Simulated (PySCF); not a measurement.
C₂H₁₁NSi₄

```json
{"atom": "N", "x (Å)": "-2.5647", "y (Å)": "1.6423", "z (Å)": "2.4287"}
{"atom": "C", "x (Å)": "-1.6588", "y (Å)": "1.5044", "z (Å)": "1.7409"}
{"atom": "C", "x (Å)": "-0.5550", "y (Å)": "1.2714", "z (Å)": "0.8748"}
{"atom": "Si", "x (Å)": "-0.6303", "y (Å)": "-0.5468", "z (Å)": "0.1931"}
{"atom": "Si", "x (Å)": "-2.7331", "y (Å)": "-0.8660", "z (Å)": "-0.7537"}
{"atom": "Si", "x (Å)": "1.3385", "y (Å)": "-0.7608", "z (Å)": "-1.0465"}
{"atom": "Si", "x (Å)": "3.2908", "y (Å)": "0.0469", "z (Å)": "-0.0845"}
{"atom": "H", "x (Å)": "-0.5943", "y (Å)": "1.9878", "z (Å)": "0.0526"}
{"atom": "H", "x (Å)": "0.3707", "y (Å)": "1.4372", "z (Å)": "1.4279"}
{"atom": "H", "x (Å)": "-0.4959", "y (Å)": "-1.3492", "z (Å)": "1.4289"}
{"atom": "H", "x (Å)": "-2.9635", "y (Å)": "0.1183", "z (Å)": "-1.8175"}
{"atom": "H", "x (Å)": "-2.7909", "y (Å)": "-2.1914", "z (Å)": "-1.3784"}
{"atom": "H", "x (Å)": "-3.8500", "y (Å)": "-0.7621", "z (Å)": "0.1835"}
{"atom": "H", "x (Å)": "1.4761", "y (Å)": "-2.1828", "z (Å)": "-1.3967"}
{"atom": "H", "x (Å)": "1.1320", "y (Å)": "-0.1080", "z (Å)": "-2.3525"}
{"atom": "H", "x (Å)": "4.5138", "y (Å)": "-0.2513", "z (Å)": "-0.8319"}
{"atom": "H", "x (Å)": "3.4734", "y (Å)": "-0.4901", "z (Å)": "1.2673"}
{"atom": "H", "x (Å)": "3.2323", "y (Å)": "1.5067", "z (Å)": "0.0525"}
```

Geometry: GFN2-xTB.

These are results of wB97X-D/def2-SVPD, SCF density, gas phase (PySCF), not measurements.

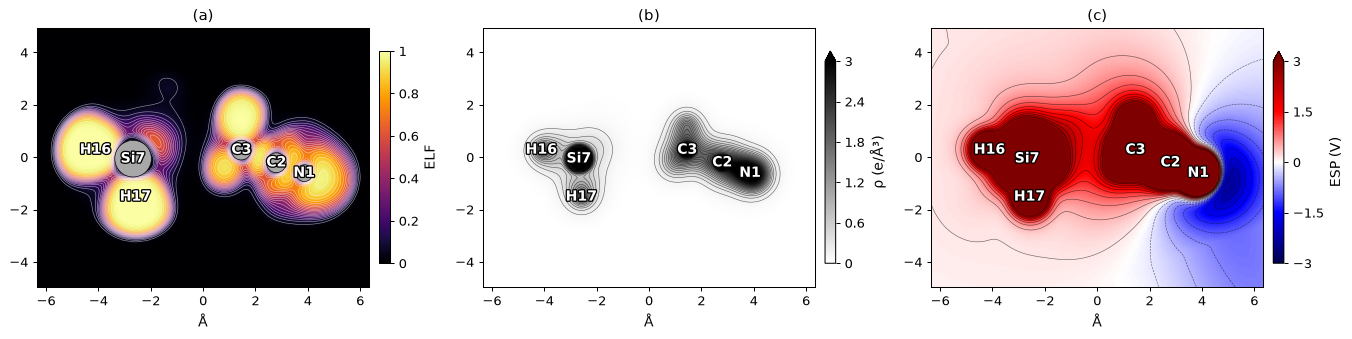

Figure 1. (a) electron localisation function; (b) electron density; (c) molecular electrostatic potential on the plane of atoms H16, Si7 and H17. Grey discs cover the atomic cores in the ELF map.

What do the fields say about this system?

Answer.
- The section cuts through N, C, Si and H sites.
- C–N (1.15 Å): the density is about 3.6 e/Å³ at the midpoint; the ELF peaks at about 0.85 between the atoms (a short, multiple covalent bond).
- C–C (1.42 Å): the density is about 1.9 e/Å³ at the midpoint; the ELF peaks at about 0.95 between the atoms; a covalent bond.
- Si–H (1.46 Å): ρ at the midpoint is about 0.79 e/Å³; the ELF climbs to about 1 towards the hydrogen, as it does in any bond to H.
- The ELF also peaks beside N1, away from the bonds: lone-pair regions.
- In this plane, outside the dense part of the molecule, the potential is most negative (−2.4 V) near N1.

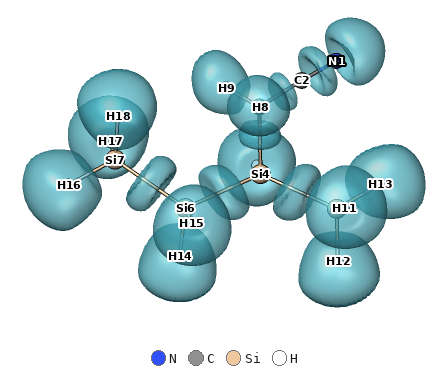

Figure 2. Isosurface of the ELF at 0.8 (cyan), seen across its widest extent. Only the valence region is drawn (cores and ρ < 0.01 e/Å³ removed).

What do the ELF domains correspond to?

Answer. The ELF exceeds this value in one region between bonded C–C atoms (shared pairs), one region between bonded C–N atoms (shared pairs), one region between bonded C–Si atoms (shared pairs), three regions between bonded Si–Si atoms (shared pairs), eleven regions around hydrogen nuclei and one lobe on N, pointing away from the bonds (lone pairs).

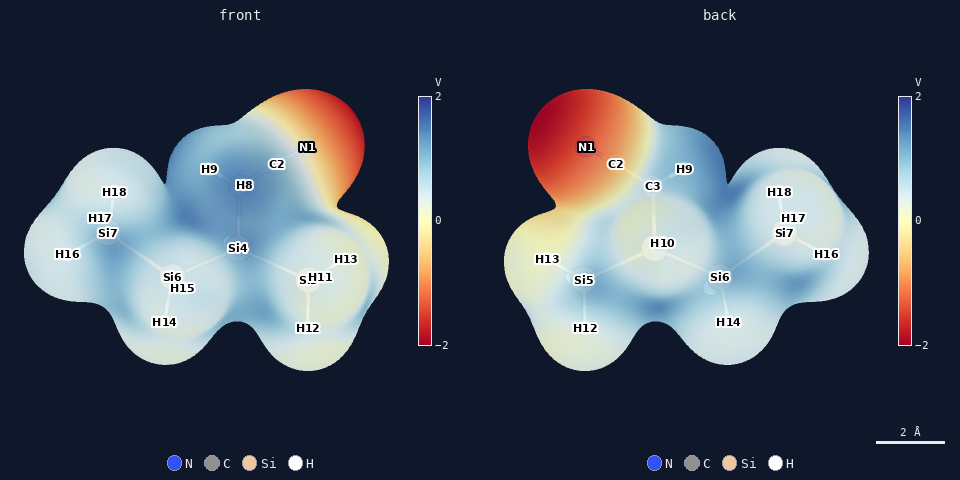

Figure 3. The electrostatic potential painted on the density surface at 0.002 e/bohr³, seen from the front and from behind; red is negative and blue positive.

Describe the electrostatic potential map.

Answer. The most negative region (about −1.9 V) lies over N1, the most positive (about +1.5 V) over Si6, Si7, H8 and H9. N1 is a likely acceptor of a hydrogen bond.

How polar is the molecule by this calculation?

Answer. Its dipole moment is 4.16 D.

The TDDFT wB97X-D/def2-SVPD run behind this (18 atoms in its input) took 2.4 min of wall time on one thread of Arm Neoverse N1, with a peak memory of 1.1 GiB. The host was shared, so the time is rough.
